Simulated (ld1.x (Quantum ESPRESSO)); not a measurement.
# An RRKJ potential for palladium, from input to tests

Aim: build the potential from the settings below, then test how well it stands in for the atom: other configurations, scattering, ghost states and the plane-wave cutoff that it needs.

Program: ld1.x (Quantum ESPRESSO) 7.5. Reference atom: PBE, scalar-relativistic, spherical and spin-unpolarised. All values are calculated.

## Step 1: The atom and the settings

The settings as typed:

```json
{"element": "palladium (Pd, Z = 46)", "type": "norm-conserving RRKJ (Kleinman–Bylander form)", "frozen core": "[Ar] 3d10", "valence charge": "18", "reference configuration": "4s2 4p6 4d9.5 5s0 5p0 (charge +0.5)", "partial waves": "4p (bound): rc 1.75 bohr; 4d (bound): rc 1.50 bohr; 4f channel at 0.25 Ry: rc 1.85 bohr; 4s (bound): rc 1.00 bohr", "local potential": "the s channel", "core correction": "a·sin(br)/r model core, default radius (core density twice the valence density)"}
```

## Step 2: The generation run

File Pd.in:

```
 &input
   title='Pd', zed=46., rel=1, dft='PBE', iswitch=3,
   config='[Kr] 4d9.5 4f-2 5s0 5p0',
   nld=4, rlderiv=2.00, eminld=-9.0, emaxld=5.0, deld=0.04
 /
 &inputp
   pseudotype=2, tm=.false., rho0=0.001, lloc=0,
   nlcc=.true.,
   file_pseudopw='Pd.UPF', file_wfcaegen='ae.wfc', file_wfcncgen='nc.wfc', file_beta='beta', file_chi='chi'
 /
4
4P  2  1   6.00   0.00  1.75  1.75  0.0
4D  3  2   9.50   0.00  1.50  1.50  0.0
4F  4  3  -2.00   0.25  1.85  1.85  0.0
4S  1  0   2.00   0.00  1.00  1.00  0.0
 &test
   configts(1)='4s2 4p6 4d9.5 5s0 5p0'
 /
```

Launch:

```bash
$ ld1.x < Pd.in > Pd.out
```

The output, Pd.out (without the banner and most projector matrices):

```text
     Program LD1 v.7.5
     --------------------------- All-electron run ----------------------------

     Pd
     scalar relativistic calculation

     atomic number is 46.00
     dft =PBE   lsd =0 sic =0 latt =0  beta=0.20 tr2=1.0E-14
     Exchange-correlation= PBE
                           (   1   4   3   4   0   0   0)
     mesh =1235 r(mesh) =  99.12271 a.u. xmin = -7.00 dx = 0.01250
     1 Ry =  13.60569312 eV, c = 137.03599908

     n l     nl                  e(Ry)          e(Ha)          e(eV)
     1 0     1S 1( 2.00)     -1776.5835      -888.2918    -24171.6500
     2 0     2S 1( 2.00)      -259.7118      -129.8559     -3533.5593
     2 1     2P 1( 6.00)      -232.8802      -116.4401     -3168.4963
     3 0     3S 1( 2.00)       -47.1395       -23.5697      -641.3653
     3 1     3P 1( 6.00)       -38.3200       -19.1600      -521.3707
     4 0     4S 1( 2.00)        -6.6616        -3.3308       -90.6358
     4 1     4P 1( 6.00)        -4.1507        -2.0753       -56.4727
     3 2     3D 1(10.00)       -24.3140       -12.1570      -330.8091
     4 2     4D 1( 9.50)        -0.6621        -0.3310        -9.0081
     5 0     5S 1( 0.00)        -0.5115        -0.2557        -6.9592
     5 1     5P 1( 0.00)        -0.2181        -0.1090        -2.9669

     final scf error:  3.3E-15 reached in  27 iterations

     Etot =  -10091.550850 Ry,   -5045.775425 Ha, -137302.543995 eV

     Ekin =   10467.555853 Ry,    5233.777927 Ha,  142418.352690 eV
     Encl =  -24368.871067 Ry,  -12184.435534 Ha, -331555.381498 eV
     Eh   =    4097.290037 Ry,    2048.645019 Ha,   55746.470884 eV
     Exc  =    -287.525673 Ry,    -143.762836 Ha,   -3911.986071 eV

     normalization and overlap integrals

     s(1S/1S) =  1.000000  <r> =   0.0319  <r2> =    0.0014  r(max) =   0.0207
     s(2S/2S) =  1.000000  <r> =   0.1383  <r2> =    0.0226  r(max) =   0.1175
     s(2P/2P) =  1.000000  <r> =   0.1206  <r2> =    0.0178  r(max) =   0.0938
     s(3S/3S) =  1.000000  <r> =   0.3793  <r2> =    0.1646  r(max) =   0.3401
     s(3P/3P) =  1.000000  <r> =   0.3787  <r2> =    0.1666  r(max) =   0.3358
     s(4S/4S) =  1.000000  <r> =   0.9464  <r2> =    1.0158  r(max) =   0.8469
     s(4P/4P) =  1.000000  <r> =   1.0428  <r2> =    1.2487  r(max) =   0.9129
     s(3D/3D) =  1.000000  <r> =   0.3576  <r2> =    0.1526  r(max) =   0.2819
     s(4D/4D) =  1.000000  <r> =   1.5180  <r2> =    2.8790  r(max) =   1.1012
     s(5S/5S) =  1.000000  <r> =   3.1206  <r2> =   11.2161  r(max) =   2.5443
     s(5P/5P) =  1.000000  <r> =   4.4281  <r2> =   22.9197  r(max) =   3.5214

     ------------------------ End of All-electron run ------------------------

     --------------------- Generating NC pseudopotential ---------------------

      Generating local pot.: lloc=0, matching radius rcloc =   1.0000

      Computing core charge for nlcc:

       r > 0.61 : true rho core
       r < 0.61 : rho core = a sin(br)/r    a=  41.76  b=   4.42

      Integrated core pseudo-charge :   7.36

      Wfc   4P  rcut= 1.771  Estimated cut-off energy=       59.08 Ry
      This function has    0 nodes for 0 < r <    1.771

      Wfc   4D  rcut= 1.486  Estimated cut-off energy=      105.39 Ry
      This function has    0 nodes for 0 < r <    1.486

      Wfc   4F  rcut= 1.861  Estimated cut-off energy=       81.19 Ry
      This function has    0 nodes for 0 < r <    1.861

     ------------------- End of pseudopotential generation -------------------

     [... the all-electron block is printed once more ...]


     Computing logarithmic derivative in   1.99397
     Computing logarithmic derivative in   1.99397
     Computing the partial wave expansion
       no projector for channel:   0
     R is outside the sphere for l=    1 j= 0.00
     R is outside the sphere for l=    2 j= 0.00
     R is outside the sphere for l=    3 j= 0.00

     ---------------------- Testing the pseudopotential ----------------------

     Pd
     scalar relativistic calculation

     atomic number is 46.00   valence charge is 18.00
     dft =PBE   lsd =0 sic =0 latt =0  beta=0.20 tr2=1.0E-14
     mesh =1235 r(mesh) =  99.12271 xmin = -7.00 dx = 0.01250

     n l     nl             e AE (Ry)        e PS (Ry)    De AE-PS (Ry)
     1 0     4S   1( 2.00)       -6.66161       -6.66175        0.00014
     2 1     4P   1( 6.00)       -4.15067       -4.15067       -0.00000
     3 2     4D   1( 9.50)       -0.66208       -0.66209        0.00000
     2 0     5S   1( 0.00)       -0.51149       -0.51743        0.00594  !
     3 1     5P   1( 0.00)       -0.21806       -0.22387        0.00580  !

     eps = 6.3E-15  iter = 16

     Etot =  -10091.550850 Ry,   -5045.775425 Ha, -137302.543995 eV
     Etotps =  -277.391905 Ry,    -138.695953 Ha,   -3774.109140 eV

     Ekin =      93.017271 Ry,      46.508635 Ha,    1265.564439 eV
     Encl =    -529.715187 Ry,    -264.857594 Ha,   -7207.142279 eV
     Ehrt =     218.225045 Ry,     109.112523 Ha,    2969.102999 eV
     Ecxc =     -49.624736 Ry,     -24.812368 Ha,    -675.178934 eV
     (Ecc =     -21.429996 Ry,     -10.714998 Ha,    -291.569942 eV)
     Epseu=      -9.294298 Ry,      -4.647149 Ha,    -126.455365 eV

     ---------------------- End of pseudopotential test ----------------------
```

Run time: 3.1 s. Hardware: 1 thread of Intel Xeon Platinum 8259CL at 2.50GHz, shared host. (Generation and the later configuration tests together.)

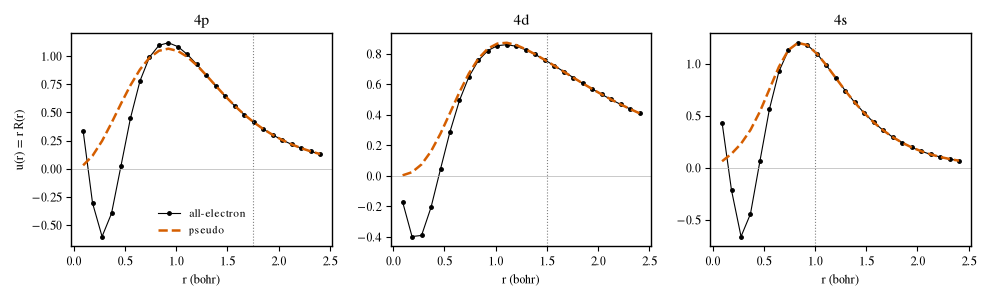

All-electron and pseudo partial waves (4p, 4d, 4s), with the matching radii dotted. The curves join 26 sampled radii, too few to resolve the innermost nodes.

## Step 3: Configuration tests

File Pd.test.in:

```
 &input
   title='Pd', zed=46., rel=1, dft='PBE', iswitch=2,
   config='[Kr] 4d9.5 4f-2 5s0 5p0'
 /
 &test
   file_pseudo='Pd.UPF', nconf=8,
   configts(1)='4s2 4p6 4d9.5 5s0 5p0',
   configts(2)='4s2 4p6 4d10 5s0 5p0',
   configts(3)='4s2 4p6 4d9 5s0 5p0',
   configts(4)='4s2 4p6 4d8 5s0 5p0',
   configts(5)='4s2 4p5 4d10 5s0 5p0',
   configts(6)='4s1 4p6 4d10 5s0 5p0',
   configts(7)='4s2 4p6 4d6 5s0 5p0',
   configts(8)='4s2 4p6 4d8 5s1 5p0'
 /
```

Launch:

```bash
$ ld1.x < Pd.test.in > Pd.test.out
```

Pd.test.out, the pseudopotential blocks:

```text
     ---------------------- Testing the pseudopotential ----------------------

     Pd
     scalar relativistic calculation

     atomic number is 46.00   valence charge is 18.00
     dft =PBE   lsd =0 sic =0 latt =0  beta=0.20 tr2=1.0E-14
     mesh =1235 r(mesh) =  99.12271 xmin = -7.00 dx = 0.01250

     n l     nl             e AE (Ry)        e PS (Ry)    De AE-PS (Ry)
     1 0     4S   1( 2.00)       -6.66161       -6.66175        0.00014
     2 1     4P   1( 6.00)       -4.15067       -4.15067       -0.00000
     3 2     4D   1( 9.50)       -0.66208       -0.66209        0.00000
     2 0     5S   1( 0.00)       -0.51149       -0.51743        0.00594  !
     3 1     5P   1( 0.00)       -0.21806       -0.22387        0.00580  !

     eps = 8.4E-15  iter = 15

     Etot =  -10091.550850 Ry,   -5045.775425 Ha, -137302.543995 eV
     Etotps =  -277.391909 Ry,    -138.695955 Ha,   -3774.109191 eV

     Ekin =      93.017266 Ry,      46.508633 Ha,    1265.564380 eV
     Encl =    -529.715188 Ry,    -264.857594 Ha,   -7207.142289 eV
     Ehrt =     218.225046 Ry,     109.112523 Ha,    2969.103006 eV
     Ecxc =     -49.624736 Ry,     -24.812368 Ha,    -675.178934 eV
     (Ecc =     -21.429996 Ry,     -10.714998 Ha,    -291.569942 eV)
     Epseu=      -9.294297 Ry,      -4.647149 Ha,    -126.455355 eV

     ---------------------- End of pseudopotential test ----------------------

     ---------------------- Testing the pseudopotential ----------------------

     Pd
     [...]
     n l     nl             e AE (Ry)        e PS (Ry)    De AE-PS (Ry)
     1 0     4S   1( 2.00)       -6.27173       -6.27209        0.00036
     2 1     4P   1( 6.00)       -3.76303       -3.76330        0.00027
     3 2     4D   1(10.00)       -0.29749       -0.29750        0.00001
     2 0     5S   1( 0.00)       -0.24415       -0.24865        0.00450
     3 1     5P   1( 0.00)       -0.02302       -0.02524        0.00222

     eps = 7.2E-15  iter = 19

     Etot =  -10091.788518 Ry,   -5045.894259 Ha, -137305.777636 eV
     Etotps =  -277.629556 Ry,    -138.814778 Ha,   -3777.342540 eV
     dEtot_ae =      -0.237668 Ry
     dEtot_ps =      -0.237647 Ry,   Delta E=      -0.000021 Ry

     [...]
     ---------------------- End of pseudopotential test ----------------------

     ---------------------- Testing the pseudopotential ----------------------

     Pd
     [...]
     n l     nl             e AE (Ry)        e PS (Ry)    De AE-PS (Ry)
     1 0     4S   1( 2.00)       -7.10592       -7.10565       -0.00027
     2 1     4P   1( 6.00)       -4.59111       -4.59074       -0.00037
     3 2     4D   1( 9.00)       -1.07411       -1.07407       -0.00003
     2 0     5S   1( 0.00)       -0.81158       -0.81913        0.00755  !
     3 1     5P   1( 0.00)       -0.45944       -0.46962        0.01018  !

     eps = 9.4E-15  iter = 17

     Etot =  -10091.118567 Ry,   -5045.559283 Ha, -137296.662487 eV
     Etotps =  -276.959622 Ry,    -138.479811 Ha,   -3768.227623 eV
     dEtot_ae =       0.432283 Ry
     dEtot_ps =       0.432287 Ry,   Delta E=      -0.000004 Ry

     [...]
     ---------------------- End of pseudopotential test ----------------------

     ---------------------- Testing the pseudopotential ----------------------

     Pd
     [...]
     n l     nl             e AE (Ry)        e PS (Ry)    De AE-PS (Ry)
     1 0     4S   1( 2.00)       -8.12019       -8.11826       -0.00193
     2 1     4P   1( 6.00)       -5.59285       -5.59131       -0.00155
     3 2     4D   1( 8.00)       -2.00839       -2.00794       -0.00045
     2 0     5S   1( 0.00)       -1.48819       -1.49958        0.01140  !
     3 1     5P   1( 0.00)       -1.03472       -1.05749        0.02278  !

     eps = 2.5E-15  iter = 13

     Etot =  -10089.588436 Ry,   -5044.794218 Ha, -137275.843995 eV
     Etotps =  -275.429611 Ry,    -137.714806 Ha,   -3747.410765 eV
     dEtot_ae =       1.962414 Ry
     dEtot_ps =       1.962298 Ry,   Delta E=       0.000116 Ry

     [...]
     ---------------------- End of pseudopotential test ----------------------

     ---------------------- Testing the pseudopotential ----------------------

     Pd
     [...]
     n l     nl             e AE (Ry)        e PS (Ry)    De AE-PS (Ry)
     1 0     4S   1( 2.00)       -7.21095       -7.21616        0.00520  !
     2 1     4P   1( 5.00)       -4.68470       -4.69140        0.00670  !
     3 2     4D   1(10.00)       -1.13398       -1.13329       -0.00069
     2 0     5S   1( 0.00)       -0.81976       -0.82834        0.00858  !
     3 1     5P   1( 0.00)       -0.46200       -0.47437        0.01237  !

     eps = 8.7E-15  iter = 16

     Etot =  -10087.586964 Ry,   -5043.793482 Ha, -137248.612589 eV
     Etotps =  -273.422132 Ry,    -136.711066 Ha,   -3720.097618 eV
     dEtot_ae =       3.963885 Ry
     dEtot_ps =       3.969777 Ry,   Delta E=      -0.005892 Ry

     [...]
     ---------------------- End of pseudopotential test ----------------------

     ---------------------- Testing the pseudopotential ----------------------

     Pd
     [...]
     n l     nl             e AE (Ry)        e PS (Ry)    De AE-PS (Ry)
     1 0     4S   1( 1.00)       -7.23603       -7.23687        0.00084
     2 1     4P   1( 6.00)       -4.70517       -4.70988        0.00470
     3 2     4D   1(10.00)       -1.14341       -1.14242       -0.00099
     2 0     5S   1( 0.00)       -0.81761       -0.82654        0.00893  !
     3 1     5P   1( 0.00)       -0.46027       -0.47305        0.01278  !

     eps = 5.5E-15  iter = 13

     Etot =  -10085.058427 Ry,   -5042.529214 Ha, -137214.210087 eV
     Etotps =  -270.896254 Ry,    -135.448127 Ha,   -3685.731304 eV
     dEtot_ae =       6.492422 Ry
     dEtot_ps =       6.495655 Ry,   Delta E=      -0.003232 Ry

     [...]
     ---------------------- End of pseudopotential test ----------------------

     ---------------------- Testing the pseudopotential ----------------------

     Pd
     [...]
     n l     nl             e AE (Ry)        e PS (Ry)    De AE-PS (Ry)
     1 0     4S   1( 2.00)      -10.51819      -10.50716       -0.01104  !
     2 1     4P   1( 6.00)       -7.94944       -7.94203       -0.00741  !
     3 2     4D   1( 6.00)       -4.20893       -4.20371       -0.00522  !
     2 0     5S   1( 0.00)       -3.07584       -3.09760        0.02176  !
     3 1     5P   1( 0.00)       -2.45090       -2.52535        0.07444  !

     eps = 3.2E-15  iter = 21

     Etot =  -10083.436205 Ry,   -5041.718103 Ha, -137192.138636 eV
     Etotps =  -269.281156 Ry,    -134.640578 Ha,   -3663.756774 eV
     dEtot_ae =       8.114644 Ry
     dEtot_ps =       8.110753 Ry,   Delta E=       0.003891 Ry

     [...]
     ---------------------- End of pseudopotential test ----------------------

     ---------------------- Testing the pseudopotential ----------------------

     Pd
     [...]
     n l     nl             e AE (Ry)        e PS (Ry)    De AE-PS (Ry)
     1 0     4S   1( 2.00)       -7.41999       -7.41283       -0.00716  !
     2 1     4P   1( 6.00)       -4.89225       -4.88572       -0.00653  !
     3 2     4D   1( 8.00)       -1.32086       -1.31659       -0.00427
     2 0     5S   1( 1.00)       -0.91525       -0.92232        0.00707  !
     3 1     5P   1( 0.00)       -0.53025       -0.54273        0.01248  !

     eps = 5.9E-15  iter = 18

     Etot =  -10090.785992 Ry,   -5045.392996 Ha, -137292.137578 eV
     Etotps =  -276.636495 Ry,    -138.318248 Ha,   -3763.831260 eV
     dEtot_ae =       0.764858 Ry
     dEtot_ps =       0.755414 Ry,   Delta E=       0.009444 Ry

     [...]
     ---------------------- End of pseudopotential test ----------------------
```

Energies count from the reference configuration 4s2 4p6 4d9.5 5s0 5p0; the error is all-electron less pseudo.

| valence configuration | charge | ΔE all-electron (eV) | error AE − PS (meV) |
| --- | --- | --- | --- |
| 4s2 4p6 4d10 5s0 5p0 | 0 | -3.234 | -0.3 |
| 4s2 4p6 4d9 5s0 5p0 | +1 | 5.882 | -0.1 |
| 4s2 4p6 4d8 5s0 5p0 | +2 | 26.700 | +1.6 |
| 4s2 4p5 4d10 5s0 5p0 | +1 | 53.931 | -80 |
| 4s1 4p6 4d10 5s0 5p0 | +1 | 88.334 | -44 |
| 4s2 4p6 4d6 5s0 5p0 | +4 | 110.405 | +53 |
| 4s2 4p6 4d8 5s1 5p0 | +1 | 10.406 | +128 |

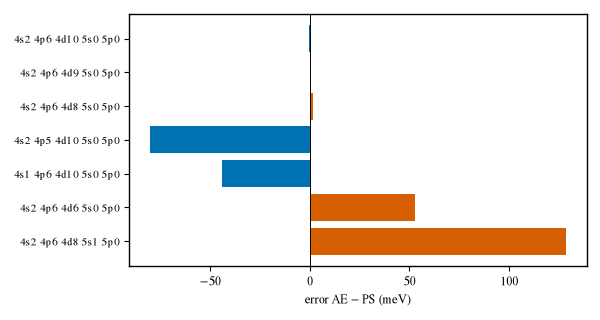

Error of the potential in each test configuration.

## Step 4: Logarithmic derivatives

Taken from the files of the generation run. The phase is arctan(r·u′/u) with u = r·R, unwrapped, with energies in Ry. A pole is an energy at which the radial function vanishes at the test radius. The pseudo phase is shifted by a multiple of π to meet the all-electron one at the reference energy. Levels narrower than the energy grid can be missing from the poles. The last column is the largest difference on the grid between −1 and +1 Ry.

| channel | radius (bohr) | reference (Ry) | poles AE | poles PS | window around the reference with phases within 0.05 rad (Ry) | largest difference near zero (rad) |
| --- | --- | --- | --- | --- | --- | --- |
| s | 1.99 | -6.66 | -6.51 | -6.51 | below 0.2 | 0.072 |
| p | 1.99 | -4.15 | -3.85 | -3.85, 4.84 | below 0.4 | 0.106 |
| d | 1.99 | -0.66 | 0.31 | 0.31 | the whole range | 0.000 |
| f | 1.99 | 0.25 | 4.79 | none | below 2.4 | 0.000 |

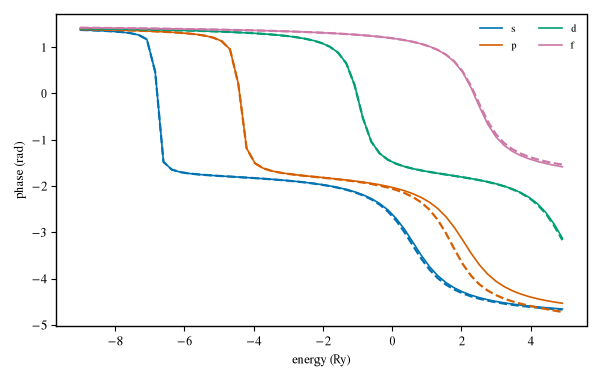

Phases by channel: all-electron solid, pseudo dashed.

## Step 5: Plane-wave convergence, by spherical Bessel functions

A separate test, outside the generator: the pseudo-atom's Hamiltonian at the reference potential is diagonalised in spherical Bessel functions j_l(qr) that vanish at 20 bohr, with q² up to the cutoff.

All-electron valence levels (Ry): 4p -4.1507, 5p -0.2181, 4d -0.6621, 4s -6.6616, 5s -0.5115. The lowest levels of each channel (Ry) by cutoff; the last column sums, over occupied levels, occupation times the distance from the level at 400 Ry. A positive value at high cutoff is not a bound level.

| cutoff (Ry) | p #1 | p #2 | d #1 | f #1 | s #1 | s #2 | Σ f·Δε (mRy) |
| --- | --- | --- | --- | --- | --- | --- | --- |
| 8 | -2.5590 | -0.1520 | -0.0605 | 0.0384 | -5.3935 | -0.4142 | 17802.2 |
| 21 | -4.0517 | -0.2123 | -0.3724 | 0.0384 | -5.7958 | -0.4400 | 5078.6 |
| 45 | -4.1507 | -0.2221 | -0.6510 | 0.0384 | -6.5634 | -0.5064 | 302.7 |
| 90 | -4.1507 | -0.2235 | -0.6621 | 0.0384 | -6.6268 | -0.5144 | 70.1 |
| 140 | -4.1507 | -0.2237 | -0.6621 | 0.0384 | -6.6593 | -0.5172 | 4.9 |
| 160 | -4.1507 | -0.2238 | -0.6621 | 0.0384 | -6.6597 | -0.5173 | 4.0 |
| 230 | -4.1507 | -0.2238 | -0.6621 | 0.0384 | -6.6613 | -0.5174 | 0.9 |
| 300 | -4.1507 | -0.2239 | -0.6621 | 0.0384 | -6.6617 | -0.5174 | 0.1 |
| 400 | -4.1507 | -0.2239 | -0.6621 | 0.0384 | -6.6617 | -0.5174 | 0.0 |

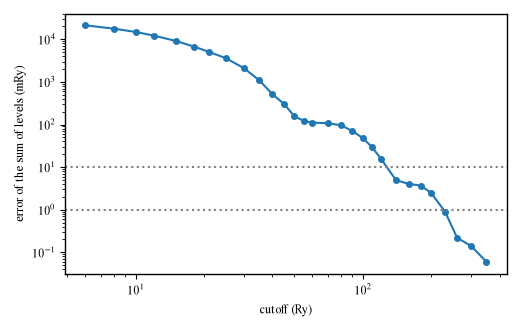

Occupation-weighted error of the valence levels against the cutoff; the dotted lines mark 10 and 1 mRy.

The sum stays within 10 mRy from 140 Ry and within 1 mRy from 230 Ry. The sum leaves out empty levels, which can need more. Ghost test: no level below the all-electron spectrum of its channel (p, d, f, s tested).

## Step 6: Summary of results

```
                                                quantity                              value
               cutoffs for 10 and 1 mRy, occupied levels                  140 Ry and 230 Ry
                                            bound ghosts                         none found
                            largest test error (AE − PS)  +128 meV, for 4s2 4p6 4d8 5s1 5p0
largest phase difference near zero energy, channels read                          0.106 rad
```

In words: The worst unpolarised test, 4s2 4p6 4d8 5s1 5p0, is off by 128 meV on 10.4 eV; by total energies transferability rates as poor. The potential is very hard: the looser tolerance needs 140 Ry. The slowest occupied level is 4s: taken alone it needs 230 Ry to come within 1 mRy, against 55 Ry for 4d. No bound ghost shows below the valence levels. Of the channels read, p scatters worst near zero energy, by up to 0.11 rad. These are tests on the free atom; a crystal test is still owed.
